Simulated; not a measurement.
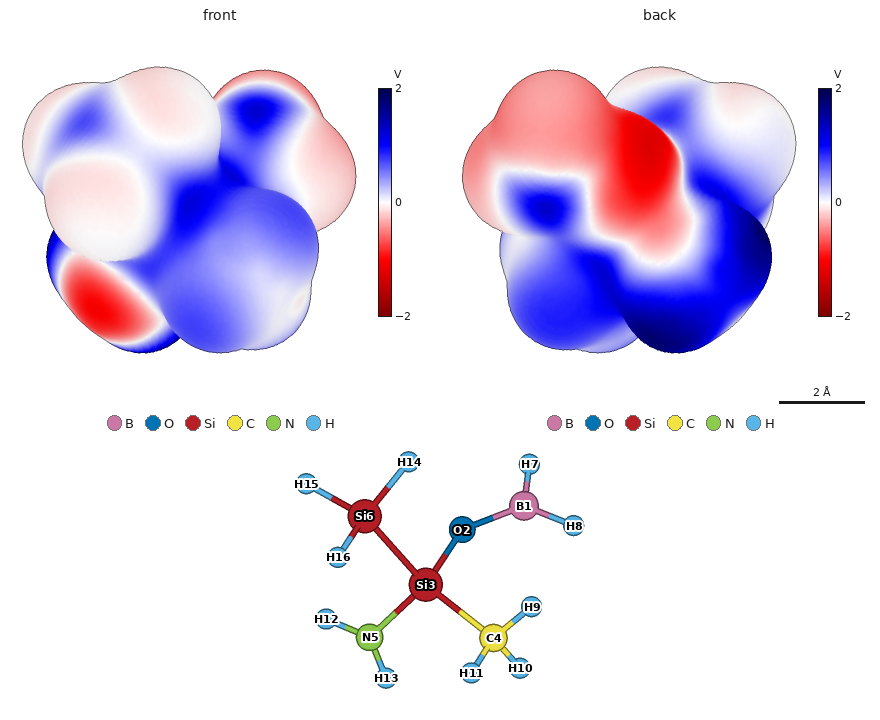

*CH₁₀BNOSi₂ (SMILES BO[Si](C)(N)[SiH3]). The electrostatic potential painted on the density surface at 0.002 e/bohr³, seen from the front and from behind; red is negative and blue positive. The bare structure is drawn below in the same view.*

Theory: RKS BHLYP/def2-SVP.

```xyz
16

B     2.2196   -0.4971   -1.2212
O     1.1523    0.2577   -0.9526
Si   -0.3283    0.1326   -0.1488
C    -0.6802   -1.6663    0.2012
N    -1.6059    0.7611   -1.1011
Si   -0.0976    1.4773    1.7572
H     3.1265   -0.0176   -1.8497
H     2.2761   -1.6428   -0.8422
H     0.1199   -2.1247    0.7880
H    -0.7690   -2.2323   -0.7323
H    -1.6177   -1.7725    0.7535
H    -1.6644    1.7450   -1.3057
H    -2.0158    0.2150   -1.8420
H     1.1337    1.1229    2.5068
H    -0.0121    2.9077    1.3679
H    -1.2599    1.3111    2.6653
```

Where is the surface potential most negative and most positive?

Answer. The most negative region (about −1.2 V) lies over O2, the most positive (about +1.8 V) over H12 and H13. O2 is a likely acceptor of a hydrogen bond.

Cost: the BHLYP/def2-SVP relaxation behind this (16 atoms in its input) took 4.1 min of wall time on 2 threads of Arm Neoverse V1, with a peak memory of 0.41 GiB. Launch command: `dft run input.yaml --threads 2 --pin off --max-ram 3072MiB --backend cpu --events-out ev --progress --plain --runs-dir out`. The host was shared with other jobs. The program was a development build.
